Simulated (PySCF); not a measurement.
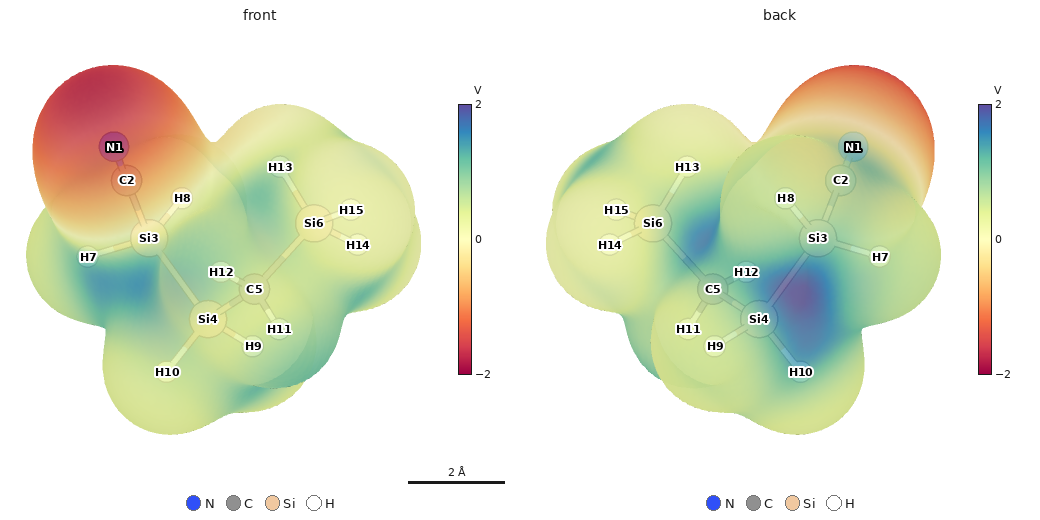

The picture shows: C$_{2}$H$_{9}$NSi$_{3}$ (SMILES N#C[SiH2][SiH2]C[SiH3]). The electrostatic potential painted on the density surface at 0.002 e/bohr³, seen from the front and from behind; the colour scale runs from red (negative) to blue (positive).

Geometry: GFN2-xTB.

Computed with PBE0/pcSseg-1, SCF density, gas phase, non-relativistic in PySCF.

The calculation's input:

```
{"job": {"kind": "nmr", "xc": "PBE0", "basis": "pcSseg-1"}, "charge": 0, "multiplicity": 1}
N      2.825287     1.668840     0.316315
C      2.311557     0.734612     0.738143
Si     1.426072    -0.793554     1.346885
Si    -0.073997    -1.467998    -0.283309
C     -0.712784     0.016863    -1.284764
Si    -1.637176     1.347944    -0.288141
H      2.528567    -1.719386     1.637634
H      0.859530    -0.362034     2.630424
H     -1.217600    -2.164858     0.325950
H      0.549227    -2.433010    -1.205745
H     -1.366835    -0.348674    -2.077421
H      0.132908     0.490998    -1.785833
H     -0.706004     1.968381     0.655888
H     -2.734994     0.715432     0.449856
H     -2.188169     2.354434    -1.197793
```

Launched as:

```sh
OMP_NUM_THREADS=1 python probes_run.py task.json out
```

Which sites attract a positive test charge, and which a negative one?

Answer. A positive charge is drawn to the negative regions and a negative charge to the positive ones. The most negative region (about −1.8 V, or −42 kcal/mol for a unit charge) lies over N1, the most positive (about +1.9 V, or +44 kcal/mol for a unit charge) over Si3. N1 is a likely acceptor of a hydrogen bond.

What dipole moment does the calculation give?

Answer. Its dipole moment is 3.59 D.

Run time: the PBE0/pcSseg-1 NMR shielding run behind this (15 atoms in its input) took 30 s of wall time on one thread of Arm Neoverse V2, with a peak memory of 0.75 GiB. The host was shared with other jobs.
